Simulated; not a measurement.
Geometry relaxation of Be$_{3}$Cd (part 1 of 2)

Be$_{3}$Cd (P6₃/mmc, 8 atoms in the cell), computed with DFT PBE, scalar-relativistic, plane waves, PAW, no spin polarisation.

The structure was made by swapping elements on the sites of another compound; it need not be a known phase. It belongs to a series of runs on one base structure; here: Ni3Sn (D0_19) type (P6_3/mmc, No. 194). Figures and captions count atoms from 1; the log counts them from 0 in places.

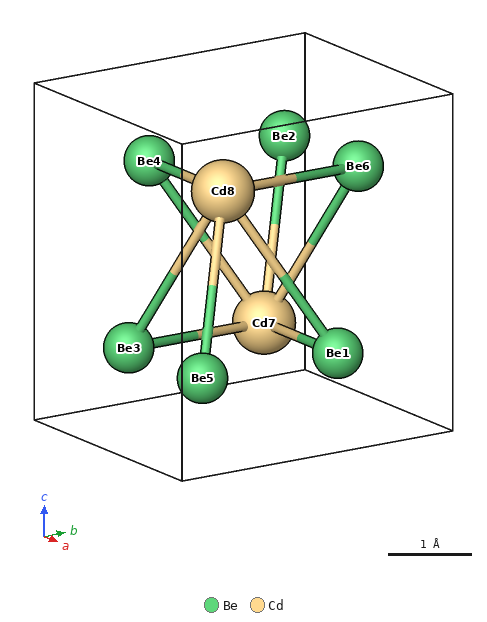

The input geometry (ball-and-stick view of the cell of the calculation, seen slightly off an axis; atoms are numbered from 1 in the order of the input).

Input:
```yaml
crystal:
  lattice:
    - [5.1428463119, 0.0, 0.0]
    - [-2.571423156, 4.4538355539, 0.0]
    - [0.0, 0.0, 4.127927667]
  atoms:
    - { symbol: Be, position: [0.833, 0.666, 0.25] }
    - { symbol: Be, position: [0.167, 0.833, 0.75] }
    - { symbol: Be, position: [0.334, 0.167, 0.25] }
    - { symbol: Be, position: [0.167, 0.334, 0.75] }
    - { symbol: Be, position: [0.833, 0.167, 0.25] }
    - { symbol: Be, position: [0.666, 0.833, 0.75] }
    - { symbol: Cd, position: [0.3333333333, 0.6666666667, 0.25] }
    - { symbol: Cd, position: [0.6666666667, 0.3333333333, 0.75] }
basis:
  ecutwfc: 420
kpoints:
  mp_grid: { grid: [6, 6, 4] }
hamiltonian:
  xc: pbe
scf:
  occupations: { method: gaussian, width: 0.1 }
  lower_state_search: "off"
output:
  forces: true
  stress: true
  eigenvalues: true
relax:
  adjacent_minimum: "off"
  f_tol: 0.04
  max_steps: 70
  cell: { stress_tol: 0.4 }
```

Run as:
```bash
dft run input.yaml --threads 1 --pin off --max-ram 2560MiB --backend cpu --events-out ev --progress --plain --runs-dir out
```

Output:
```
Engine: dft, aarch64-unknown-linux-gnu
Pseudopotentials: kind: paw
Pseudopotential: Be, paw, valence charge 2, recommended cutoff 420 eV (normal), Be.paw
Pseudopotential: Cd, paw, valence charge 20, recommended cutoff 420 eV (normal), Cd.paw
Functional definition: PBE
  parameter kappa = 0.804
  parameter beta = 0.06672455060314922
  exchange = pbe_x(kappa = kappa, mu = beta*pi^2/3)
  correlation = pbe_c(beta = beta)
Crystal: 8 atoms, lattice volume = 94.552 Å³
Basis set: ecut = 420 eV, 1843 PW (Γ), exchange–correlation on 72×72×60 points (8 copies of the dense FFT grid, shifted against one another)
Bands: 34, of which v1, the nominal top of the filled ones, is band 26 counted from 1 (25 counted from 0)
Symmetry: 24 space group operations
Space group: P63/mmc (ITA 194), of the structure as read, at distance tolerance 4.6e-5 Å
k-points: 21 of 144
Non-local potential: Be, projectors of the file, l = 0: 2, l = 1: 2, l = 2: 1
Non-local potential: Cd, projectors of the file, l = 0: 3, l = 1: 2, l = 2: 2, l = 3: 1
PAW form: soft (Blöchl's): semilocal exchange-correlation on the pseudo side does not see the compensation charge
PAW one-centre angular grid: Be, 110 points (default); XC on 64 Gauss nodes
PAW one-centre angular grid: Cd, 590 points (default); XC on 64 Gauss nodes
Initial density: superposition of atomic densities (neutral atoms: chi_scale 0, normalization atom), corrected by the library's trained network
Initial wavefunctions: pseudopotential atomic-orbital guess
Functional: x = pbe(κ = 0.804, μ = 0.2195149727645171), c = pbe(β = 0.06672455060314922)
SCF iter   1: F=—  HF=-17062.010001 eV  |F-HF|=—  |Δ(HF+E_count)|=         —  Δρ=2.99e-3  dr2=1.84e-2  ethr=1.77e-3  ⟨swp⟩=9.3  Hψ=3584  notcnv=0  defer=1
preconditioner: auto → Kerker (q_TF=auto, 2.470 Å⁻¹)  [metal: Δε(μ)=0.090 eV  Ē_g=10.536 eV  σ=0.100 eV  W_gap=0.46  n_scr=26 (ndim 8)  ℏωp=22.9 eV  f_vac=0.000  D(μ)=0.93/eV (n_scr^D=0)]
SCF iter   2: F=—  HF=-17062.006342 eV  |F-HF|=—  |Δ(HF+E_count)|=   3.66e-3  Δρ=1.64e-3  dr2=6.44e-3  ethr=3.53e-5  ⟨swp⟩=1.3  Hψ=971  notcnv=0
SCF iter   3: F=—  HF=-17062.004654 eV  |F-HF|=—  |Δ(HF+E_count)|=   1.69e-3  Δρ=4.35e-4  dr2=4.43e-4  ethr=1.24e-5  ⟨swp⟩=2.0  Hψ=809  notcnv=0
SCF iter   4: F=—  HF=-17062.004512 eV  |F-HF|=—  |Δ(HF+E_count)|=   1.42e-4  Δρ=9.01e-5  dr2=5.32e-6  ethr=8.52e-7  ⟨swp⟩=2.0  Hψ=967  notcnv=0
SCF iter   5: F=—  HF=-17062.004732 eV  |F-HF|=—  |Δ(HF+E_count)|=   2.19e-4  Δρ=1.51e-5  dr2=2.28e-7  ethr=1.02e-8  ⟨swp⟩=2.0  Hψ=919  notcnv=0
SCF iter   6: F=-17062.004732 eV  HF=-17062.004732 eV  |F-HF|=1.23e-9  |Δ(HF+E_count)|=   7.34e-9  Δρ=2.76e-6  dr2=7.05e-9  ethr=1.92e-10  ⟨swp⟩=8.3  Hψ=2806  notcnv=0
SCF 1 converged in 6 iterations: F = -17062.004732 eV  dr2 = 7.05e-9
  greatest PAW one-centre occupation: 1.000 electrons in one spin orbital (limit 2), on the Cd atom at site 7 (counted from 0), in its partial waves of l = 0
relax step   1: F+E_penalty+E_count = -17062.00473175 eV  Δ(F+E_penalty+E_count) = +0.000e0 eV  max|allowed force component| = 8.502e-1 eV/Å  Δτ_max = 0.0000 Å  P = -1.833 GPa  Ω = 94.552 Å³  (6 SCF iters, dr2 threshold 1.00e-7 eV, accepted)
Crystal: 8 atoms, lattice volume = 90.339 Å³
Basis set: ecut = 420 eV, 1783 PW (Γ), exchange–correlation on 72×72×60 points (8 copies of the dense FFT grid, shifted against one another)
Initial density: handed on by an earlier stage of this run
Initial wavefunctions: those handed on with the density
iter 1 solved again at ethr=2.24e-3 eV; its pass at ethr=3.10e-3 eV (dr2=1.16e0 eV) is discarded
SCF iter   1: F=—  HF=-17063.047319 eV  |F-HF|=—  |Δ(HF+E_count)|=         —  Δρ=1.82e-2  dr2=1.17e0  ethr=2.24e-3  ⟨swp⟩=1.0  Hψ=3840  notcnv=0
preconditioner: auto → Kerker (q_TF=auto, 2.488 Å⁻¹)  [metal: Δε(μ)=0.041 eV  Ē_g=10.589 eV  σ=0.100 eV  W_gap=0.22  n_scr=26 (ndim 8)  ℏωp=23.4 eV  f_vac=0.000  D(μ)=1.90/eV (n_scr^D=8)]
SCF iter   2: F=—  HF=-17062.845567 eV  |F-HF|=—  |Δ(HF+E_count)|=   2.02e-1  Δρ=1.19e-2  dr2=5.17e-1  ethr=2.24e-3  ⟨swp⟩=2.0  Hψ=806  notcnv=0
SCF iter   3: F=—  HF=-17062.680955 eV  |F-HF|=—  |Δ(HF+E_count)|=   1.65e-1  Δρ=1.92e-3  dr2=5.03e-3  ethr=9.94e-4  ⟨swp⟩=2.1  Hψ=1074  notcnv=0  defer=28
SCF iter   4: F=—  HF=-17062.679237 eV  |F-HF|=—  |Δ(HF+E_count)|=   1.72e-3  Δρ=6.51e-4  dr2=3.47e-4  ethr=9.68e-6  ⟨swp⟩=2.0  Hψ=1076  notcnv=0  defer=28
SCF iter   5: F=—  HF=-17062.679246 eV  |F-HF|=—  |Δ(HF+E_count)|=   9.12e-6  Δρ=1.51e-4  dr2=2.17e-5  ethr=6.67e-7  ⟨swp⟩=2.4  Hψ=946  notcnv=0  defer=28
SCF iter   6: F=-17062.679242 eV  HF=-17062.679242 eV  |F-HF|=8.26e-8  |Δ(HF+E_count)|=   3.96e-6  Δρ=1.83e-5  dr2=2.69e-7  ethr=1.54e-9  ⟨swp⟩=7.5  Hψ=3115  notcnv=0
SCF 2 converged in 6 iterations: F = -17062.679242 eV  dr2 = 2.69e-7
relax step   2: F+E_penalty+E_count = -17062.67924196 eV  Δ(F+E_penalty+E_count) = -6.745e-1 eV  max|allowed force component| = 3.734e-1 eV/Å  Δτ_max = 0.1563 Å  P = +1.336 GPa  Ω = 90.339 Å³  energy of the carried Pulay correction = +1.373e-3 eV  (6 SCF iters, dr2 threshold 8.00e-7 eV, accepted)
Crystal: 8 atoms, lattice volume = 90.290 Å³
Basis set: ecut = 420 eV, 1759 PW (Γ), exchange–correlation on 72×72×60 points (8 copies of the dense FFT grid, shifted against one another)
iter 1 solved again at ethr=1.27e-3 eV; its pass at ethr=3.10e-3 eV (dr2=6.58e-1 eV) is discarded
SCF iter   1: F=—  HF=-17063.053390 eV  |F-HF|=—  |Δ(HF+E_count)|=         —  Δρ=1.42e-2  dr2=6.65e-1  ethr=1.27e-3  ⟨swp⟩=1.0  Hψ=3767  notcnv=0
preconditioner: auto → Kerker (q_TF=auto, 2.489 Å⁻¹)  [metal: Δε(μ)=0.046 eV  Ē_g=10.586 eV  σ=0.100 eV  W_gap=0.25  n_scr=26 (ndim 8)  ℏωp=23.4 eV  f_vac=0.000  D(μ)=2.07/eV (n_scr^D=8)]
SCF iter   2: F=—  HF=-17062.941452 eV  |F-HF|=—  |Δ(HF+E_count)|=   1.12e-1  Δρ=8.67e-3  dr2=2.68e-1  ethr=1.27e-3  ⟨swp⟩=1.6  Hψ=732  notcnv=0
preconditioner: auto → Resta (q_TF=auto, 2.489 Å⁻¹)  ε∞=5.9  [insulator: Δε(μ)=0.183 eV  Ē_g=10.602 eV  σ=0.100 eV  W_gap=0.80  n_scr=26 (ndim 8)  ℏωp=23.4 eV  f_vac=0.000  D(μ)=1.00/eV (n_scr^D=6)  ε∞_Penn≈5.9]
SCF iter   3: F=—  HF=-17062.862940 eV  |F-HF|=—  |Δ(HF+E_count)|=   7.85e-2  Δρ=1.48e-3  dr2=2.99e-3  ethr=5.15e-4  ⟨swp⟩=2.0  Hψ=1015  notcnv=0  defer=3
SCF iter   4: F=—  HF=-17062.861923 eV  |F-HF|=—  |Δ(HF+E_count)|=   1.02e-3  Δρ=5.89e-4  dr2=2.66e-4  ethr=5.75e-6  ⟨swp⟩=2.2  Hψ=1301  notcnv=0  defer=3
SCF iter   5: F=—  HF=-17062.861976 eV  |F-HF|=—  |Δ(HF+E_count)|=   5.31e-5  Δρ=1.46e-4  dr2=2.58e-5  ethr=5.12e-7  ⟨swp⟩=2.0  Hψ=1027  notcnv=0  defer=3
SCF iter   6: F=-17062.861973 eV  HF=-17062.861974 eV  |F-HF|=1.18e-7  |Δ(HF+E_count)|=   2.20e-6  Δρ=2.01e-5  dr2=3.99e-7  ethr=1.54e-9  ⟨swp⟩=7.5  Hψ=3245  notcnv=0
SCF 3 converged in 6 iterations: F = -17062.861973 eV  dr2 = 3.99e-7
relax step   3: F+E_penalty+E_count = -17062.86197339 eV  Δ(F+E_penalty+E_count) = -1.827e-1 eV  max|allowed force component| = 5.666e-1 eV/Å  Δτ_max = 0.1374 Å  P = +3.137 GPa  Ω = 90.290 Å³  energy of the carried Pulay correction = +1.389e-3 eV  (6 SCF iters, dr2 threshold 8.00e-7 eV, accepted)
Crystal: 8 atoms, lattice volume = 92.508 Å³
Basis set: ecut = 420 eV, 1771 PW (Γ), exchange–correlation on 72×72×60 points (8 copies of the dense FFT grid, shifted against one another)
iter 1 solved again at ethr=1.58e-4 eV; its pass at ethr=3.10e-3 eV (dr2=8.21e-2 eV) is discarded
SCF iter   1: F=—  HF=-17063.080887 eV  |F-HF|=—  |Δ(HF+E_count)|=         —  Δρ=6.46e-3  dr2=8.27e-2  ethr=1.58e-4  ⟨swp⟩=1.0  Hψ=3838  notcnv=0
preconditioner: auto → Resta (q_TF=auto, 2.479 Å⁻¹)  ε∞=5.8  [insulator: Δε(μ)=0.479 eV  Ē_g=10.600 eV  σ=0.100 eV  W_gap=0.51  n_scr=26 (ndim 8)  ℏωp=23.2 eV  f_vac=0.000  D(μ)=3.62/eV (n_scr^D=26)  ε∞_Penn≈5.8]
SCF iter   2: F=—  HF=-17063.063549 eV  |F-HF|=—  |Δ(HF+E_count)|=   1.73e-2  Δρ=3.06e-3  dr2=1.62e-2  ethr=1.58e-4  ⟨swp⟩=2.2  Hψ=913  notcnv=0
SCF iter   3: F=—  HF=-17063.059939 eV  |F-HF|=—  |Δ(HF+E_count)|=   3.61e-3  Δρ=9.35e-4  dr2=8.11e-4  ethr=3.11e-5  ⟨swp⟩=2.0  Hψ=834  notcnv=0
SCF iter   4: F=—  HF=-17063.059826 eV  |F-HF|=—  |Δ(HF+E_count)|=   1.12e-4  Δρ=2.57e-4  dr2=6.78e-5  ethr=1.56e-6  ⟨swp⟩=2.1  Hψ=1078  notcnv=0
SCF iter   5: F=—  HF=-17063.059792 eV  |F-HF|=—  |Δ(HF+E_count)|=   3.40e-5  Δρ=2.82e-5  dr2=7.01e-7  ethr=1.54e-9  ⟨swp⟩=5.2  Hψ=3430  notcnv=0
SCF iter   6: F=-17063.059792 eV  HF=-17063.059792 eV  |F-HF|=4.66e-9  |Δ(HF+E_count)|=   1.19e-7  Δρ=3.88e-6  dr2=1.62e-8  ethr=1.35e-9  ⟨swp⟩=2.0  Hψ=2538  notcnv=0
SCF 4 converged in 6 iterations: F = -17063.059792 eV  dr2 = 1.62e-8
relax step   4: F+E_penalty+E_count = -17063.05979215 eV  Δ(F+E_penalty+E_count) = -1.978e-1 eV  max|allowed force component| = 6.950e-2 eV/Å  Δτ_max = 0.0005 Å  P = +1.222 GPa  Ω = 92.508 Å³  energy of the carried Pulay correction = +6.585e-4 eV  (6 SCF iters, dr2 threshold 8.00e-7 eV, accepted)
Crystal: 8 atoms, lattice volume = 94.275 Å³
Basis set: ecut = 420 eV, 1795 PW (Γ), exchange–correlation on 72×72×60 points (8 copies of the dense FFT grid, shifted against one another)
iter 1 solved again at ethr=1.55e-5 eV; its pass at ethr=3.10e-3 eV (dr2=8.06e-3 eV) is discarded
SCF iter   1: F=—  HF=-17063.072826 eV  |F-HF|=—  |Δ(HF+E_count)|=         —  Δρ=2.48e-3  dr2=8.98e-3  ethr=1.55e-5  ⟨swp⟩=2.0  Hψ=3681  notcnv=0
preconditioner: auto → Kerker (q_TF=auto, 2.471 Å⁻¹)  [metal: Δε(μ)=0.026 eV  Ē_g=10.440 eV  σ=0.100 eV  W_gap=0.14  n_scr=26 (ndim 8)  ℏωp=22.9 eV  f_vac=0.000  D(μ)=3.39/eV (n_scr^D=26)]
SCF iter   2: F=—  HF=-17063.070905 eV  |F-HF|=—  |Δ(HF+E_count)|=   1.92e-3  Δρ=1.03e-3  dr2=2.02e-3  ethr=1.55e-5  ⟨swp⟩=2.7  Hψ=1068  notcnv=0
SCF iter   3: F=—  HF=-17063.070422 eV  |F-HF|=—  |Δ(HF+E_count)|=   4.83e-4  Δρ=3.68e-4  dr2=2.57e-4  ethr=3.88e-6  ⟨swp⟩=2.0  Hψ=892  notcnv=0
SCF iter   4: F=—  HF=-17063.070395 eV  |F-HF|=—  |Δ(HF+E_count)|=   2.69e-5  Δρ=6.60e-5  dr2=4.50e-6  ethr=4.94e-7  ⟨swp⟩=2.1  Hψ=881  notcnv=0
SCF iter   5: F=-17063.070394 eV  HF=-17063.070394 eV  |F-HF|=8.45e-8  |Δ(HF+E_count)|=   9.64e-7  Δρ=1.26e-5  dr2=1.87e-7  ethr=1.54e-9  ⟨swp⟩=5.8  Hψ=3051  notcnv=0
SCF 5 converged in 5 iterations: F = -17063.070394 eV  dr2 = 1.87e-7
relax step   5: F+E_penalty+E_count = -17063.07039440 eV  Δ(F+E_penalty+E_count) = -1.060e-2 eV  max|allowed force component| = 2.036e-2 eV/Å  Δτ_max = 0.0100 Å  P = -0.104 GPa  Ω = 94.275 Å³  energy of the carried Pulay correction = +8.820e-5 eV  (5 SCF iters, dr2 threshold 8.00e-7 eV, accepted)
Crystal: 8 atoms, lattice volume = 93.930 Å³
iter 1 solved again at ethr=1.61e-6 eV; its pass at ethr=3.10e-3 eV (dr2=8.36e-4 eV) is discarded
SCF iter   1: F=—  HF=-17063.072348 eV  |F-HF|=—  |Δ(HF+E_count)|=         —  Δρ=7.35e-4  dr2=8.06e-4  ethr=1.61e-6  ⟨swp⟩=1.9  Hψ=3457  notcnv=0
preconditioner: auto → Resta (q_TF=auto, 2.472 Å⁻¹)  ε∞=5.9  [insulator: Δε(μ)=0.463 eV  Ē_g=10.414 eV  σ=0.100 eV  W_gap=0.51  n_scr=26 (ndim 8)  ℏωp=23.0 eV  f_vac=0.000  D(μ)=3.44/eV (n_scr^D=26)  ε∞_Penn≈5.9]
SCF iter   2: F=—  HF=-17063.072152 eV  |F-HF|=—  |Δ(HF+E_count)|=   1.96e-4  Δρ=3.23e-4  dr2=1.90e-4  ethr=1.55e-6  ⟨swp⟩=2.2  Hψ=1076  notcnv=0
SCF iter   3: F=—  HF=-17063.072119 eV  |F-HF|=—  |Δ(HF+E_count)|=   3.34e-5  Δρ=8.87e-5  dr2=8.24e-6  ethr=3.65e-7  ⟨swp⟩=2.0  Hψ=831  notcnv=0
SCF iter   4: F=-17063.072117 eV  HF=-17063.072117 eV  |F-HF|=1.94e-8  |Δ(HF+E_count)|=   1.82e-6  Δρ=2.27e-5  dr2=3.21e-7  ethr=9.02e-10  ⟨swp⟩=3.7  Hψ=3187  notcnv=0
SCF 6 converged in 4 iterations: F = -17063.072117 eV  dr2 = 3.21e-7
relax step   6: F+E_penalty+E_count = -17063.07211680 eV  Δ(F+E_penalty+E_count) = -1.722e-3 eV  max|allowed force component| = 3.768e-3 eV/Å  Δτ_max = 0.0062 Å  P = +0.037 GPa  Ω = 93.930 Å³  energy of the carried Pulay correction = +1.988e-4 eV  (4 SCF iters, dr2 threshold 4.69e-7 eV, accepted)
Basis set: ecut = 420 eV, 1783 PW (Γ), exchange–correlation on 80×80×50 points (8 copies of the dense FFT grid, shifted against one another)
Initial wavefunctions: pseudopotential atomic-orbital guess (no wavefunctions were taken with the density)
iter 1 solved again at ethr=5.62e-7 eV; its pass at ethr=3.10e-3 eV (dr2=2.92e-4 eV) is discarded
SCF iter   1: F=—  HF=-17063.073395 eV  |F-HF|=—  |Δ(HF+E_count)|=         —  Δρ=1.87e-4  dr2=4.64e-6  ethr=5.62e-7  ⟨swp⟩=2.8  Hψ=4928  notcnv=0
preconditioner: auto → Resta (q_TF=auto, 2.472 Å⁻¹)  ε∞=5.9  [insulator: Δε(μ)=0.463 eV  Ē_g=10.418 eV  σ=0.100 eV  W_gap=0.51  n_scr=26 (ndim 8)  ℏωp=23.0 eV  f_vac=0.000  D(μ)=3.45/eV (n_scr^D=26)  ε∞_Penn≈5.9]
SCF iter   2: F=—  HF=-17063.073374 eV  |F-HF|=—  |Δ(HF+E_count)|=   2.08e-5  Δρ=9.72e-5  dr2=1.26e-6  ethr=8.92e-9  ⟨swp⟩=2.1  Hψ=1210  notcnv=0
SCF iter   3: F=—  HF=-17063.073378 eV  |F-HF|=—  |Δ(HF+E_count)|=   3.52e-6  Δρ=8.69e-6  dr2=3.64e-8  ethr=2.42e-9  ⟨swp⟩=2.3  Hψ=1138  notcnv=0
SCF iter   4: F=-17063.073378 eV  HF=-17063.073378 eV  |F-HF|=7.31e-10  |Δ(HF+E_count)|=   1.91e-9  Δρ=2.13e-6  dr2=2.57e-9  ethr=9.85e-12  ⟨swp⟩=4.7  Hψ=2464  notcnv=0
SCF 7 converged in 4 iterations: F = -17063.073378 eV  dr2 = 2.57e-9
relax step   7: F+E_penalty+E_count = -17063.07337770 eV  Δ(F+E_penalty+E_count) = -1.261e-3 eV  max|allowed force component| = 3.141e-3 eV/Å  Δτ_max = 0.0000 Å  P = +0.043 GPa  Ω = 93.930 Å³  stress off target by 7.99e-2 GPa  SCF on the basis re-selected at this cell (its energy is not comparable with the rows above)  (4 SCF iters)
```

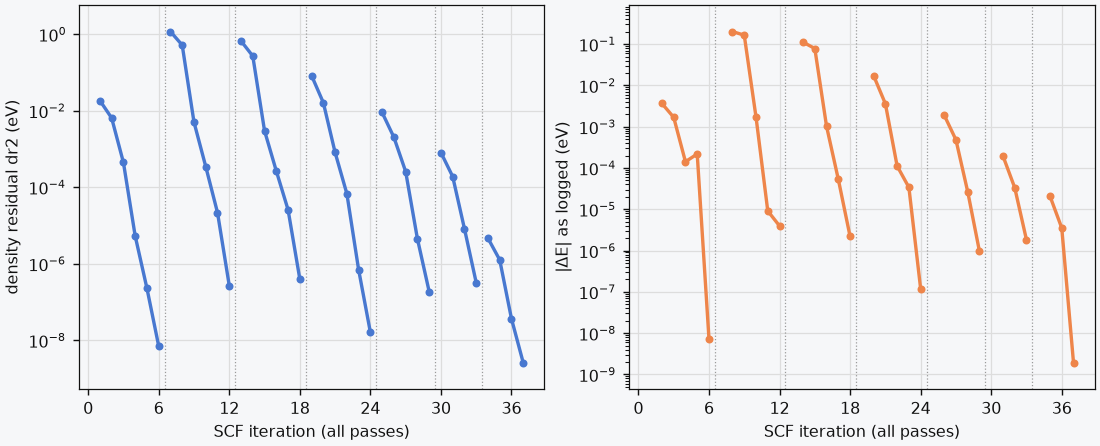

Convergence of the self-consistent field: density residual dr2 and size of the energy change against the SCF iteration. The dotted lines part the SCF passes of the relaxation: geometry steps, rejected trials and re-solves on a re-selected basis. The 7 passes take 4 to 6 iterations each, 37 in all.

The PBE cell relaxation behind this (8 atoms in its input) took 30 s on one thread of Arm Neoverse V1, with a peak memory of 0.37 GiB. The host was shared, so the time is rough. The program was a development build.
